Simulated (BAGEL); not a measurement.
**C2F5 (pentafluoroethyl) at UHF/6-31G(d) (density fitting with cc-pvqz-jkfit, spherical functions)**

Aim: the vertical doublet–quartet gap of C2F5 (pentafluoroethyl) at UHF/6-31G* (density fitting with cc-pvqz-jkfit, spherical functions), from 2 runs. 

Program for the calculation: BAGEL 1.2.2.

## (1) The structure to begin with

The species is C2F5 (7 atoms), meant as a doublet with charge 0. As SMILES, `F[C](F)C(F)(F)F`. The coordinates come from a PBE0-D4/def2-TZVP relaxation.

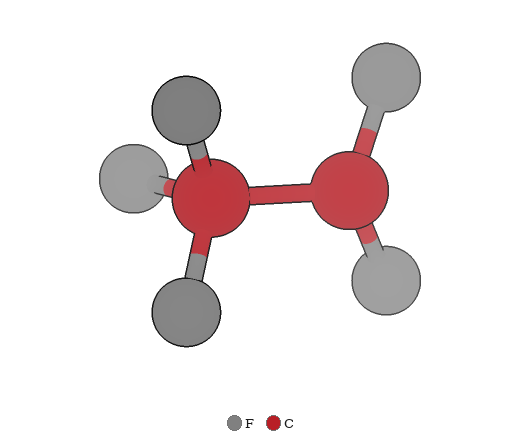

Viewed from a chosen angle; fluorine grey, carbon red.

## (2) The energy at UHF/6-31G(d) (density fitting with cc-pvqz-jkfit, spherical functions)

Contents of calc.json:

```json
{ "bagel": [

{
  "title": "molecule",
  "basis": "6-31gs.json",
  "df_basis": "cc-pvqz-jkfit",
  "angstrom": true,
  "geometry": [
    { "atom": "F", "xyz": [    1.561030,   -0.846020,    0.512950 ] },
    { "atom": "C", "xyz": [    0.322010,   -0.468420,    0.723150 ] },
    { "atom": "F", "xyz": [   -0.464130,   -1.481230,    1.002660 ] },
    { "atom": "C", "xyz": [   -0.228340,    0.480800,   -0.320510 ] },
    { "atom": "F", "xyz": [    0.577960,    1.527090,   -0.444820 ] },
    { "atom": "F", "xyz": [   -1.434800,    0.896110,    0.043240 ] },
    { "atom": "F", "xyz": [   -0.333720,   -0.108340,   -1.516660 ] }
  ]
},
{
  "title": "uhf",
  "nopen": 1
},
{
  "title": "print",
  "file": "orbitals.molden",
  "orbitals": true
}

]}
```

The basis set 6-31G* is read from a file made from the Basis Set Exchange's data (not shown).

The run is started by

```sh
$ BAGEL_NUM_THREADS=1 BAGEL calc.json > calc.out
```

Standard output:

```text
* using 1 threads per process

  ===============================================================
  ===============================================================

  *** Geometry ***

  { "atom" : "F", "xyz" : [      2.949919,     -1.598746,      0.969335 ] },
  { "atom" : "C", "xyz" : [      0.608511,     -0.885186,      1.366555 ] },
  { "atom" : "F", "xyz" : [     -0.877079,     -2.799119,      1.894753 ] },
  { "atom" : "C", "xyz" : [     -0.431500,      0.908580,     -0.605676 ] },
  { "atom" : "F", "xyz" : [      1.092186,      2.885782,     -0.840588 ] },
  { "atom" : "F", "xyz" : [     -2.711379,      1.693402,      0.081712 ] },
  { "atom" : "F", "xyz" : [     -0.630639,     -0.204733,     -2.866072 ] },

  Number of auxiliary basis functions:      742

  Since a DF basis is specified, we compute 2- and 3-index integrals:
    o Being stored without compression. Storage requirement is 0.057 GB

  Number of basis functions:       98
  Number of electrons      :       57

    * METHOD: MOLECULE                             0.36

  *** Open-shell HF ***

  === Nuclear Repulsion ===
   346.1120023625

      * DIIS with orbital gradients will be used.

  === UHF iteration (6-31gs.json) ===
      0       -572.47267469          0.04986272           0.21
      1       -572.70689133          0.03534777           0.20
      2       -572.80627978          0.02206326           0.20
      3       -572.87204234          0.00111241           0.20
      4       -572.87293217          0.00036246           0.20
      5       -572.87304152          0.00015265           0.20
      6       -572.87308727          0.00006205           0.20
      7       -572.87309514          0.00002627           0.20
      8       -572.87309790          0.00000792           0.21
      9       -572.87309832          0.00000323           0.20
     10       -572.87309839          0.00000149           0.20
     11       -572.87309841          0.00000064           0.20
     12       -572.87309842          0.00000028           0.20
     13       -572.87309842          0.00000012           0.20
     14       -572.87309842          0.00000005           0.20
     15       -572.87309842          0.00000002           0.20
     16       -572.87309842          0.00000001           0.20
    * SCF iteration converged.

    * S^2 (UHF) is 0.7559

    * Permanent dipole moment:
           (   -0.044382,    -0.048428,    -0.245235) a.u.

    * METHOD: UHF                                  3.59

    * METHOD: PRINT                                0.01

  ===============================================================
```

Run time: 4.2 s. Hardware: 1 thread of AMD EPYC 9R45 (Zen 5), shared host; peak memory 0.2 GiB.

## (3) The quartet, same level

Contents of hf.json:

```json
{ "bagel" : [

{
  "title" : "molecule",
  "basis" : "6-31gs.json",
  "df_basis" : "cc-pvqz-jkfit",
  "angstrom" : true,
  "geometry" : [
    { "atom" : "F", "xyz" : [    1.561030,   -0.846020,    0.512950 ] },
    { "atom" : "C", "xyz" : [    0.322010,   -0.468420,    0.723150 ] },
    { "atom" : "F", "xyz" : [   -0.464130,   -1.481230,    1.002660 ] },
    { "atom" : "C", "xyz" : [   -0.228340,    0.480800,   -0.320510 ] },
    { "atom" : "F", "xyz" : [    0.577960,    1.527090,   -0.444820 ] },
    { "atom" : "F", "xyz" : [   -1.434800,    0.896110,    0.043240 ] },
    { "atom" : "F", "xyz" : [   -0.333720,   -0.108340,   -1.516660 ] }
  ]
},
{
  "title" : "uhf",
  "nopen" : 3
},
{
  "title" : "print",
  "file" : "orbitals.molden",
  "orbitals" : true
}

]}
```

The basis set 6-31G* is read from a file made from the Basis Set Exchange's data (not shown).

The run is started by

```sh
$ BAGEL_NUM_THREADS=1 BAGEL hf.json > hf.out
```

Standard output:

```text
* using 1 threads per process

  ===============================================================
  ===============================================================

  *** Geometry ***

  { "atom" : "F", "xyz" : [      2.949919,     -1.598746,      0.969335 ] },
  { "atom" : "C", "xyz" : [      0.608511,     -0.885186,      1.366555 ] },
  { "atom" : "F", "xyz" : [     -0.877079,     -2.799119,      1.894753 ] },
  { "atom" : "C", "xyz" : [     -0.431500,      0.908580,     -0.605676 ] },
  { "atom" : "F", "xyz" : [      1.092186,      2.885782,     -0.840588 ] },
  { "atom" : "F", "xyz" : [     -2.711379,      1.693402,      0.081712 ] },
  { "atom" : "F", "xyz" : [     -0.630639,     -0.204733,     -2.866072 ] },

  Number of auxiliary basis functions:      742

  Since a DF basis is specified, we compute 2- and 3-index integrals:
    o Being stored without compression. Storage requirement is 0.057 GB

  Number of basis functions:       98
  Number of electrons      :       57

    * METHOD: MOLECULE                             0.35

  *** Open-shell HF ***

  === Nuclear Repulsion ===
   346.1120023625

      * DIIS with orbital gradients will be used.

  === UHF iteration (6-31gs.json) ===
      0       -572.03014840          0.04470281           0.20
      1       -572.22368661          0.03403516           0.20
      2       -572.31067999          0.02339985           0.20
      3       -572.38679935          0.00111919           0.20
      4       -572.38797201          0.00044918           0.20
      5       -572.38814476          0.00022574           0.20
      6       -572.38820225          0.00009431           0.20
      7       -572.38821513          0.00004492           0.20
      8       -572.38821986          0.00002527           0.20
      9       -572.38822136          0.00001370           0.20
     10       -572.38822180          0.00000974           0.20
     11       -572.38822200          0.00000543           0.20
     12       -572.38822210          0.00000286           0.20
     13       -572.38822213          0.00000173           0.20
     14       -572.38822213          0.00000097           0.20
     15       -572.38822214          0.00000058           0.20
     16       -572.38822214          0.00000035           0.20
     17       -572.38822214          0.00000020           0.20
     18       -572.38822214          0.00000013           0.20
     19       -572.38822214          0.00000009           0.20
     20       -572.38822214          0.00000007           0.20
     21       -572.38822214          0.00000006           0.20
     22       -572.38822214          0.00000005           0.20
     23       -572.38822214          0.00000004           0.20
     24       -572.38822214          0.00000003           0.20
     25       -572.38822214          0.00000003           0.20
     26       -572.38822214          0.00000002           0.21
     27       -572.38822214          0.00000001           0.20
     28       -572.38822214          0.00000001           0.20
    * SCF iteration converged.

    * S^2 (UHF) is 3.7714

    * Permanent dipole moment:
           (    0.012241,    -0.123306,    -0.109322) a.u.

    * METHOD: UHF                                  5.96

    * METHOD: PRINT                                0.01

  ===============================================================
```

Run time: 6.6 s. Hardware: 1 thread of AMD EPYC 9R45 (Zen 5), shared host; peak memory 0.2 GiB.

## (4) Summary of results

Level: UHF/6-31G* (density fitting with cc-pvqz-jkfit, spherical functions).

| quantity | value |
| --- | --- |
| doublet: total energy | -572.87310 Eh |
| doublet: dipole moment | 0.65 D |
| doublet: ⟨S²⟩ | 0.756 |
| quartet: total energy | -572.38822 Eh |
| quartet: dipole moment | 0.42 D |
| quartet: ⟨S²⟩ | 3.771 |
| vertical energy of the quartet above the doublet | 13.194 eV |

In words: At this shape the quartet lies 13.19 eV (1273 kJ/mol) above the doublet.
